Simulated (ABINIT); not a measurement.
**Run report: FeBr, hubbard response calculation (part 1 of 2)**

System: FeBr (P-6m2, 2 atoms in the cell).
Method: Kohn-Sham DFT of a periodic cell, PBE, DFT+U, JTH PAW PBE v2.0, spin-polarised (ABINIT 10.8.3).

The structure was built on a prototype by a generator; it need not be a known phase.

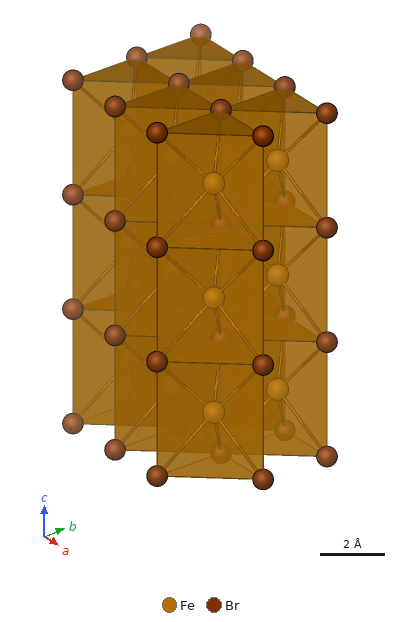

**Figure 1.** The input geometry (polyhedral view of the cell of the calculation, repeated 2 × 1 × 2, seen slightly off an axis; polyhedra are completed across the faces of the cell). An atom can appear more than once, as a periodic image.

### Input
```
# Datasets
ndtset 2

# Pseudopotentials
pp_dirpath "./"
pseudos "Fe.GGA_PBE-JTH.xml, Br.GGA_PBE-JTH.xml"

# Structure
acell 3.38490527 3.3849060573 3.76746107 Angstrom
rprim
     1.0000000000    -0.0000016987     0.0000000000
    -0.5000013535     0.8660246224     0.0000000000
     0.0000000000     0.0000000000     1.0000000000
ntypat 2
znucl 26 35
natom 2
typat 1 2
chkprim 0
chksymtnons 0
tolsym 1.0e-6
xred
   0.0000004800  -0.0000004100            0.0
   0.6666695200   0.3333304100            1/2

# Plane-wave basis
ecut 26.0
pawecutdg 48.0
pawxcdev 0
ecutsm 0.5

# k points
kptopt 2
ngkpt 4 4 4
nshiftk 1
shiftk 0.0 0.0 0.0

# Exchange and correlation
ixc 11

# Bands and occupations
nband 17
occopt 3
tsmear 0.05 eV

# Spin
nsppol 2
spinat
     0.0000000000     0.0000000000     3.0000000000
     0.0000000000     0.0000000000     0.0000000000
nsym 1

# DFT+U
usepawu 1
lpawu 2 -1
upawu 0.0 0.0 eV
jpawu 0.0 0.0 eV
dmatpuopt 3

# SCF cycle
nstep 120
nnsclo 2
tolvrs 1.0e-9

# Output
prteig 0
prtebands 0
prtden 0
prtwf 0

# Linear response
irdwfk 1
macro_uj 4
pawujat 1
pawujv1 -0.1 eV
pawujv2 0.1 eV
```

### File gs.abi
```
# Pseudopotentials
pp_dirpath "./"
pseudos "Fe.GGA_PBE-JTH.xml, Br.GGA_PBE-JTH.xml"

# Structure
acell 3.38490527 3.3849060573 3.76746107 Angstrom
rprim
     1.0000000000    -0.0000016987     0.0000000000
    -0.5000013535     0.8660246224     0.0000000000
     0.0000000000     0.0000000000     1.0000000000
ntypat 2
znucl 26 35
natom 2
typat 1 2
chkprim 0
chksymtnons 0
tolsym 1.0e-6
xred
   0.0000004800  -0.0000004100            0.0
   0.6666695200   0.3333304100            1/2

# Plane-wave basis
ecut 26.0
pawecutdg 48.0
pawxcdev 0
ecutsm 0.5

# k points
kptopt 2
ngkpt 4 4 4
nshiftk 1
shiftk 0.0 0.0 0.0

# Exchange and correlation
ixc 11

# Bands and occupations
nband 17
occopt 3
tsmear 0.05 eV

# Spin
nsppol 2
spinat
     0.0000000000     0.0000000000     3.0000000000
     0.0000000000     0.0000000000     0.0000000000
nsym 1

# DFT+U
usepawu 1
lpawu 2 -1
upawu 0.0 0.0 eV
jpawu 0.0 0.0 eV
dmatpuopt 3

# SCF cycle
nstep 120
nnsclo 2
tolvrs 1.0e-9

# Output
prteig 0
prtebands 0
prtden 0
```

Run on 1 thread of Arm Neoverse V1, 24 GiB of memory available, shared host.

Launch command:
```bash
abinit gs.abi > log 2>&1
ln -s gso_WFK runi_DS1_WFK
ln -s gso_WFK runi_DS2_WFK
abinit run.abi > log 2>&1
lruj runo_DS1_LRUJ.nc runo_DS2_LRUJ.nc > lruj.log 2>&1
```

### What the program printed
```
.Version 10.8.3 of ABINIT
 DATASET    1 : space group P1 (#  1); Bravais aP (primitive triclinic)
================================================================================
 Values of the parameters that define the memory need for DATASET  1.
     intxc =       0    ionmov =       0      iscf =      17    lmnmax =      18
     lnmax =       6     mgfft =      36  mpssoang =       3    mqgrid =    3001
     natom =       2  nloc_mem =       2    nspden =       2   nspinor =       1
    nsppol =       2      nsym =       1    n1xccc =       1    ntypat =       2
    occopt =       3   xclevel =       2
       mpw =        1611          nfft =       32400          nkpt =          36
 PAW method is used; the additional fine FFT grid is defined by:
   mgfftf=        48    nfftf =     76800
================================================================================
================================================================================

 DATASET    2 : space group P1 (#  1); Bravais aP (primitive triclinic)
================================================================================
 Values of the parameters that define the memory need for DATASET  2.
     intxc =       0    ionmov =       0      iscf =      17    lmnmax =      18
     lnmax =       6     mgfft =      36  mpssoang =       3    mqgrid =    3001
     natom =       2  nloc_mem =       2    nspden =       2   nspinor =       1
    nsppol =       2      nsym =       1    n1xccc =       1    ntypat =       2
    occopt =       3   xclevel =       2
       mpw =        1611          nfft =       32400          nkpt =          36
 PAW method is used; the additional fine FFT grid is defined by:
   mgfftf=        48    nfftf =     76800
================================================================================
================================================================================

--------------------------------------------------------------------------------
------------- Echo of variables that govern the present computation ------------
--------------------------------------------------------------------------------
 -outvars: echo values of preprocessed input variables --------
            acell      6.3965439224E+00  6.3965454102E+00  7.1194696123E+00 Bohr
              amu      5.58470000E+01  7.99040000E+01
         atvshift1      -0.00367   -0.00367   -0.00367   -0.00367   -0.00367
                         0.00367    0.00367    0.00367    0.00367    0.00367
                         0.00000    0.00000    0.00000    0.00000    0.00000
                         0.00000    0.00000    0.00000    0.00000    0.00000
         atvshift2       0.00367    0.00367    0.00367    0.00367    0.00367
                        -0.00367   -0.00367   -0.00367   -0.00367   -0.00367
                         0.00000    0.00000    0.00000    0.00000    0.00000
                         0.00000    0.00000    0.00000    0.00000    0.00000
          chkprim           0
      chksymtnons           0
           diemix      4.50000000E-01
        dmatpuopt           3
             ecut      2.60000000E+01 Hartree
           ecutsm      5.00000000E-01 Hartree
           irdwfk           1
              ixc          11
           jdtset        1    2
           kptopt           2
         kptrlatt        4    0    0      0    4    0      0    0    4
          kptrlen      2.55861064E+01
            lpawu           2      -1
         macro_uj        4
            natom           2
            nband          17
        natvshift        5
           ndtset           2
            ngfft          30      30      36
          ngfftdg          40      40      48
             nkpt          36
           nnsclo           2
           nspden           2
           nsppol           2
            nstep         120
             nsym           1
           ntypat           2
           occopt           3
        pawecutdg      4.80000000E+01 Hartree
           pawujv1    -3.6749322176E-03 Hartree
           pawujv2     3.6749322176E-03 Hartree
         pawxcdev           0
           prtden           0
        prtebands           0
           prteig           0
            prtwf           0
            rprim      1.0000000000E+00 -1.6987000000E-06  0.0000000000E+00
                      -5.0000135350E-01  8.6602462240E-01  0.0000000000E+00
                       0.0000000000E+00  0.0000000000E+00  1.0000000000E+00
          spgroup           1
           spinat      0.0000000000E+00  0.0000000000E+00  3.0000000000E+00
                       0.0000000000E+00  0.0000000000E+00  0.0000000000E+00
           tolsym      1.00000000E-06
           tolvrs      1.00000000E-09
           tsmear      1.83746611E-03 Hartree
            typat      1  2
          usepawu           1
           useylm           1
           xangst      2.3186621497E-06 -1.2018816759E-06  0.0000000000E+00
                       1.6924655825E+00  9.7712492724E-01  1.8837305350E+00
            xcart      4.3816364415E-06 -2.2712272032E-06  0.0000000000E+00
                       3.1982964285E+00  1.8464985033E+00  3.5597348062E+00
             xred      4.8000000000E-07 -4.1000000000E-07  0.0000000000E+00
                       6.6666952000E-01  3.3333041000E-01  5.0000000000E-01
            znucl       26.00000   35.00000

================================================================================

 chkinp: Checking input parameters for consistency, jdtset=   1.

 chkinp: Checking input parameters for consistency, jdtset=   2.

================================================================================
== DATASET  1 ==================================================================

--- !DatasetInfo
iteration_state: {dtset: 1, }
dimensions: {natom: 2, nkpt: 36, mband: 17, nsppol: 2, nspinor: 1, nspden: 2, mpw: 1611, }
cutoff_energies: {ecut:  26.0, pawecutdg:  48.0, }
electrons: {nelect:   2.30000000E+01, charge:   0.00000000E+00, occopt:   3.00000000E+00, tsmear:   1.83746611E-03, }
meta: {optdriver: 0, ionmov: 0, optcell: 0, iscf: 17, paral_kgb: 0, }
...

 Exchange-correlation functional for the present dataset will be:
  GGA: Perdew-Burke-Ernzerhof functional - ixc=11
  J.P.Perdew, K.Burke, M.Ernzerhof, PRL 77, 3865 (1996)

 Real(R)+Recip(G) space primitive vectors, cartesian coordinates (Bohr,Bohr^-1):
 R(1)=  6.3965439 -0.0000109  0.0000000  G(1)=  0.1563346  0.0902601  0.0000000
 R(2)= -3.1982814  5.5395658  0.0000000  G(2)=  0.0000003  0.1805197  0.0000000
 R(3)=  0.0000000  0.0000000  7.1194696  G(3)=  0.0000000  0.0000000  0.1404599
 Unit cell volume ucvol=  2.5227158E+02 bohr^3
 Angles (23,13,12)=  9.00000000E+01  9.00000000E+01  1.20000187E+02 degrees

 Coarse grid specifications (used for wave-functions):

 getcut: wavevector=  0.0000  0.0000  0.0000  ngfft=  30  30  36
         ecut(hartree)=     26.000   => boxcut(ratio)=   2.04477

 Fine grid specifications (used for densities):

 getcut: wavevector=  0.0000  0.0000  0.0000  ngfft=  40  40  48
         ecut(hartree)=     48.000   => boxcut(ratio)=   2.00507

--- Pseudopotential description ------------------------------------------------
- pspini: atom type   1  psp file is ./Fe.GGA_PBE-JTH.xml
 Pseudopotential format is: paw10
 basis_size (lnmax)=  6 (lmn_size= 18), orbitals=   0   0   1   1   2   2
 Spheres core radius: rc_sph= 2.11531574
 Shapefunction is SIN type: shapef(r)=[sin(pi*r/rshp)/(pi*r/rshp)]**2
 Radius for shape functions =  1.80687083
 Compensation charge density is not taken into account in XC energy/potential

- pspini: atom type   2  psp file is ./Br.GGA_PBE-JTH.xml
 Pseudopotential format is: paw10
 basis_size (lnmax)=  4 (lmn_size=  8), orbitals=   0   0   1   1
 Spheres core radius: rc_sph= 2.20918964
 Shapefunction is BESSEL type: shapef(r,l)=aa(1,l)*jl(q(1,l)*r)+aa(2,l)*jl(q(2,l)*r)
 Radius for shape functions =  2.00422552
 Compensation charge density is not taken into account in XC energy/potential

   1.40419408E+03                                ecore*ucvol(ha*bohr**3)
--------------------------------------------------------------------------------

-inwffil : will read wavefunctions from disk file runi_DS1_WFK

 ******************************************
 DFT+U Method used: FLL
 ******************************************

================================================================================

--- !BeginCycle
iteration_state: {dtset: 1, }
solver: {iscf: 17, nstep: 120, nline: 4, wfoptalg: 10, }
tolerances: {tolvrs: 1.00E-09, }
...

     iter   Etot(hartree)      deltaE(h)  residm     nres2   difmagsph maxmagsph
 ETOT  1  -138.01650553540    -1.380E+02 4.263E-05 8.997E-03 2.977E+00 2.977E+00
 ETOT  2  -138.01650718571    -1.650E-06 3.352E-05 9.776E-03 5.006E-03 2.972E+00
 ETOT  3  -138.01651137915    -4.193E-06 3.704E-05 3.702E-03 7.425E-03 2.980E+00
 ETOT  4  -138.01651170241    -3.233E-07 2.823E-05 8.862E-04 8.992E-04 2.979E+00
 ETOT  5  -138.01651450847    -2.806E-06 2.387E-05 5.590E-05 3.022E-03 2.982E+00
 ETOT  6  -138.01651594658    -1.438E-06 2.022E-05 9.957E-06 1.610E-04 2.983E+00
 ETOT  7  -138.01651606162    -1.150E-07 1.698E-05 1.383E-06 2.060E-04 2.983E+00
 ETOT  8  -138.01651610031    -3.870E-08 1.423E-05 2.127E-07 1.014E-04 2.983E+00
 ETOT  9  -138.01651610588    -5.568E-09 1.188E-05 1.597E-07 1.816E-05 2.983E+00
 ETOT 10  -138.01651610645    -5.643E-10 9.889E-06 2.907E-08 4.890E-06 2.983E+00
 ETOT 11  -138.01651610704    -5.924E-10 8.201E-06 1.763E-09 1.619E-05 2.983E+00
 ETOT 12  -138.01651610710    -5.738E-11 6.776E-06 6.575E-10 3.949E-06 2.983E+00

 At SCF step   12       nres2   =  6.58E-10 < tolvrs=  1.00E-09 =>converged.

 Cartesian components of stress tensor (hartree/bohr^3)
  sigma(1 1)= -3.85870735E-05  sigma(3 2)= -1.72500297E-12
  sigma(2 2)= -3.85876080E-05  sigma(3 1)=  8.24004276E-12
  sigma(3 3)= -6.83417190E-06  sigma(2 1)= -7.48575891E-10

--- !ResultsGS
iteration_state: {dtset: 1, }
comment   : Summary of ground state results
lattice_vectors:
- [  6.3965439,  -0.0000109,   0.0000000, ]
- [ -3.1982814,   5.5395658,   0.0000000, ]
- [  0.0000000,   0.0000000,   7.1194696, ]
lattice_lengths: [   6.39654,    6.39655,    7.11947, ]
lattice_angles: [ 90.000,  90.000, 120.000, ] # degrees, (23, 13, 12)
lattice_volume:   2.5227158E+02
convergence: {deltae: -5.738E-11, res2:  6.575E-10, residm:  6.776E-06, diffor: null, }
etotal    :  -1.38016516E+02
entropy   :   0.00000000E+00
fermie    :   1.89000597E-01
cartesian_stress_tensor: # hartree/bohr^3
- [ -3.85870735E-05,  -7.48575891E-10,   8.24004276E-12, ]
- [ -7.48575891E-10,  -3.85876080E-05,  -1.72500297E-12, ]
- [  8.24004276E-12,  -1.72500297E-12,  -6.83417190E-06, ]
pressure_GPa:   8.2388E-01
xred      :
- [  4.8000E-07,  -4.1000E-07,   0.0000E+00, Fe]
- [  6.6667E-01,   3.3333E-01,   5.0000E-01, Br]
cartesian_forces: # hartree/bohr
- [  1.02664056E-07,  -7.25472796E-08,   4.30388680E-10, ]
- [ -1.02664056E-07,   7.25472796E-08,  -4.30388680E-10, ]
force_length_stats: {min:   1.25710785E-07, max:   1.25710785E-07, mean:   1.25710785E-07, }
...

 Integrated electronic and magnetization densities in atomic spheres:
 ------------------------------------------------------------------------------------------------------------
 Radius=ratsph(iatom), smearing ratsm=  0.0000. Diff(up-dn)=approximate z local magnetic moment.
    Atom    Radius    up_density   dn_density  Total(up+dn)  Diff(up-dn)
    1 Fe   2.11532     8.581758     5.598874     14.180632     2.982884
    2 Br   2.20919     2.529865     2.435402      4.965267     0.094463
 ------------------------------------------------------------------------------------------------------------
  Sum:                11.111623     8.034276     19.145899     3.077347
 Total magnetization (from the atomic spheres):                3.077347
 Total magnetization (exact up - dn):                          3.115572

 ---------- DFT+U DATA ---------------------------------------------------

 ====== For Atom     1, occupations for correlated orbitals. lpawu =   2

 Atom   1. Occ. for lpawu and for spin  1 =   4.44639
 Atom   1. Occ. for lpawu and for spin  2 =   1.47335
 => On atom   1,  local Mag. for lpawu is       -2.973038

 == Occupation matrix for correlated orbitals:

 Occupation matrix for spin  1
     0.88357   -0.00000    0.00000    0.00000    0.00000
    -0.00000    0.90451    0.00000   -0.00000   -0.00000
     0.00000    0.00000    0.87023    0.00000   -0.00000
     0.00000   -0.00000    0.00000    0.90451   -0.00000
     0.00000   -0.00000   -0.00000   -0.00000    0.88357

 Occupation matrix for spin  2
     0.33804    0.00000   -0.00000   -0.00000   -0.00001
     0.00000    0.08841    0.00000   -0.00000   -0.00000
    -0.00000    0.00000    0.62048   -0.00000    0.00000
    -0.00000   -0.00000   -0.00000    0.08841    0.00000
    -0.00001   -0.00000    0.00000    0.00000    0.33802

 ---------- calculate U, (J) start ----------

 All pawujat  ok and equal to   1
 macro_uj=4 and nspden=2, Hunds J determination -- L. MacEnulty August 2021

*********************************************************************
************************  Linear Response J  ************************

 Info printed for perturbed atom:    1

  Perturbations         Magnetizations
 --------------- -----------------------------
    beta  [eV]     Unscreened      Screened
 --------------- -----------------------------
   0.0000000000   2.9270634899   2.9270634899
  -0.1000000000   2.9454428577   2.9730475609

                    Scalar response functions:
                    Chi0 [eV^-1]:     -0.40843
                    Chi [eV^-1]:      -0.45984

 The scalar J from the two-point regression scheme is   0.27373 eV.
*********************************************************************
*********************************************************************
Note: For more reliable linear regressions of the response
matrices, it is advised that you have more than two points.
See the LRUJ protocol for more information.
```

Time and hardware: the ABINIT run behind this (2 atoms in its input) needed 6 min of wall time on one thread of Arm Neoverse V1. The machine was shared with other jobs, which can slow a run.
